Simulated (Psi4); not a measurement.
Optimise calculation of CrH$_{4}$

CrH$_{4}$, multiplicity 3, computed with HF/STO-3G, UHF (Psi4 1.11).

The run did not end well. The geometry comes from this level: GFN2-xTB.

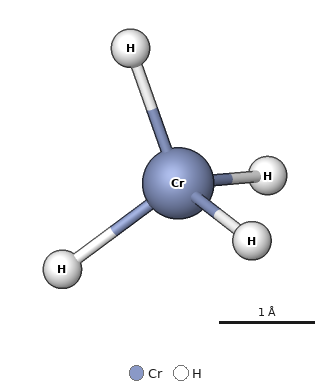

**Figure 1.** The structure (ball-and-stick view, seen at a tilt). Sticks mark near contacts.

**Input file (job.py)**
```python
import psi4

psi4.set_memory(1600000000)
psi4.set_num_threads(1)
psi4.core.set_output_file('psi4.out', False)

molecule = psi4.geometry("""
0 3
Cr    -0.002300     0.001930     0.000380
H      0.009710    -0.019490     1.552760
H      1.458230     0.009740    -0.528040
H     -0.736930     1.274070    -0.500210
H     -0.728720    -1.266260    -0.524880
units angstrom
symmetry c1
""")

psi4.set_options({
    'basis': 'STO-3G',
    'reference': 'uhf',
    'd_convergence': 1e-06,
    'maxiter': 100,
    'soscf': True,
    'soscf_start_convergence': 0.001,
})

energy_value, wavefunction = psi4.optimize('hf', molecule=molecule, return_wfn=True)
print('E =', round(energy_value, 9))
print(molecule.to_string(dtype='xyz', units='Angstrom'))
```

Run on 1 thread of AMD EPYC (Zen 5), 16 GiB of memory available, shared host.

Launch command:
```bash
python job.py
```

**Log**
```
gradient() will perform analytic gradient computation.

   => Loading Basis Set <=

    Name: STO-3G
    Role: ORBITAL
    Keyword: BASIS

         ---------------------------------------------------------
                                   SCF
                              UHF Reference
                        1 Threads,   1525 MiB Core
         ---------------------------------------------------------

  ==> Geometry <==

    Molecular point group: c1
    Full point group: C1

    Geometry (in Angstrom), charge = 0, multiplicity = 3:

       Center              X                  Y                   Z               Mass
    ------------   -----------------  -----------------  -----------------  -----------------
         CR          -0.000206888260     0.000173937388     0.000034031228    51.940506230000
         H            0.011803111740    -0.021246062612     1.552414031228     1.007825032230
         H            1.460323111740     0.007983937388    -0.528385968772     1.007825032230
         H           -0.734836888260     1.272313937388    -0.500555968772     1.007825032230
         H           -0.726626888260    -1.268016062612    -0.525225968772     1.007825032230

  Running in c1 symmetry.

  Rotational constants: A =      2.60862  B =      2.60119  C =      2.59558 [cm^-1]
  Rotational constants: A =  78204.38419  B =  77981.83058  C =  77813.47339 [MHz]
  Nuclear repulsion =   33.970233076583447

  Charge       = 0
  Multiplicity = 3
  Electrons    = 28
  Nalpha       = 15
  Nbeta        = 13

  ==> Algorithm <==

  SCF Algorithm Type is DF.
  DIIS enabled.
  MOM disabled.
  Fractional occupation disabled.
  Guess Type is SAD.
  Energy threshold   = 1.00e-08
  Density threshold  = 1.00e-06
  Integral threshold = 1.00e-12

  ==> Primary Basis <==

  Basis Set: STO-3G
    Blend: STO-3G
    Number of shells: 12
    Number of basis functions: 22
    Number of Cartesian functions: 23
    Spherical Harmonics?: true
    Max angular momentum: 2

   => Loading Basis Set <=

    Name: (STO-3G AUX)
    Role: JKFIT
    Keyword: DF_BASIS_SCF

  ==> Integral Setup <==

  DFHelper Memory: AOs need 0.002 GiB; user supplied 1.118 GiB.
  SCF_SUBTYPE=INCORE selected. In-core MEM_DF algorithm will be used.
  Using in-core AOs.

  ==> MemDFJK: Density-Fitted J/K Matrices <==

    J tasked:                   Yes
    K tasked:                   Yes
    wK tasked:                   No
    Memory [MiB]:              1144
    Algorithm:                 Core
    Schwarz Cutoff:           1E-12
    Mask sparsity (%):       0.0000
    Fitting Condition:        1E-10

   => Auxiliary Basis Set <=

  Basis Set: (STO-3G AUX)
    Blend: DEF2-UNIVERSAL-JKFIT
    Number of shells: 82
    Number of basis functions: 336
    Number of Cartesian functions: 457
    Spherical Harmonics?: true
    Max angular momentum: 6

  Minimum eigenvalue in the overlap matrix is 2.2993460806E-01.
  Reciprocal condition number of the overlap matrix is 1.1175211418E-01.
    Using symmetric orthogonalization.

  ==> Pre-Iterations <==

  SCF Guess: Superposition of Atomic Densities via on-the-fly atomic UHF (no occupation information).

   -------------------------
    Irrep   Nso     Nmo
   -------------------------
     A         22      22
   -------------------------
    Total      22      22
   -------------------------

  ==> Iterations <==

                           Total Energy        Delta E     RMS |[F,P]|

   @DF-UHF iter SAD: -1032.54761810686227   -1.03255e+03   0.00000e+00
   @DF-UHF iter   1: -1034.25242007445081   -1.70480e+00   2.36178e-02 ADIIS/DIIS
   @DF-UHF iter   2: -1034.44959307795421   -1.97173e-01   9.73063e-03 ADIIS/DIIS
   @DF-UHF iter   3: -1034.47984730458711   -3.02542e-02   1.77458e-03 ADIIS/DIIS
   @DF-UHF iter   4: -1034.48315320594179   -3.30590e-03   1.02758e-03 ADIIS/DIIS
   @DF-UHF iter   5: -1034.48507753927402   -1.92433e-03   9.74084e-04 ADIIS/DIIS
   @DF-UHF iter   6: -1034.48953557686536   -4.45804e-03   9.23138e-04 SOSCF, nmicro=5
   @DF-UHF iter   7: -1034.45557891335420    3.39567e-02   1.36989e-02 SOSCF, nmicro=5
   @DF-UHF iter   8: -1034.52123819151984   -6.56593e-02   3.20128e-03 ADIIS/DIIS
   @DF-UHF iter   9: -1034.48875686484280    3.24813e-02   9.54142e-04 ADIIS/DIIS
[... 81 lines of further cycles ...]
   @DF-UHF iter  91: -1034.48341968588261   -3.22676e-04   2.50718e-04 SOSCF, nmicro=5
   @DF-UHF iter  92: -1034.48648808243115   -3.06840e-03   2.98892e-03 SOSCF, nmicro=5
   @DF-UHF iter  93: -1034.47656875642906    9.91933e-03   3.24647e-03 ADIIS/DIIS
   @DF-UHF iter  94: -1034.48334939324036   -6.78064e-03   2.94696e-04 ADIIS/DIIS
   @DF-UHF iter  95: -1034.48348558310249   -1.36190e-04   2.54678e-04 SOSCF, nmicro=5
   @DF-UHF iter  96: -1034.48671291182723   -3.22733e-03   4.08599e-03 SOSCF, nmicro=5
   @DF-UHF iter  97: -1034.47370168496650    1.30112e-02   4.08166e-03 ADIIS/DIIS
   @DF-UHF iter  98: -1034.48332918383744   -9.62750e-03   2.95499e-04 ADIIS/DIIS
   @DF-UHF iter  99: -1034.48340747840621   -7.82946e-05   2.30419e-04 SOSCF, nmicro=5
   @DF-UHF iter 100: -1034.48341328458787   -5.80618e-06   4.24191e-03 SOSCF, nmicro=5

PsiException: Could not converge SCF iterations in 100 iterations.

  Failed to converge.
```

**Standard output**
```
Some dependencies such as QCElemental have not yet finished migration to pydantic v2. If issues are encountered please downgrade pydantic or upgrade QCElemental as appropriate
Traceback (most recent call last):
  [frames left out]
psi4.driver.p4util.exceptions.SCFConvergenceError: Could not converge SCF iterations in 100 iterations.
```

**Outcome**

| quantity | value |
| --- | --- |
| outcome | not converged |
| wall time | 2.4 s |
| peak memory | 0.21 GiB |

The run did not converge: “psi4.driver.p4util.exceptions.SCFConvergenceError: Could not converge SCF iterations in 100 iterations.” Its last values are not results.
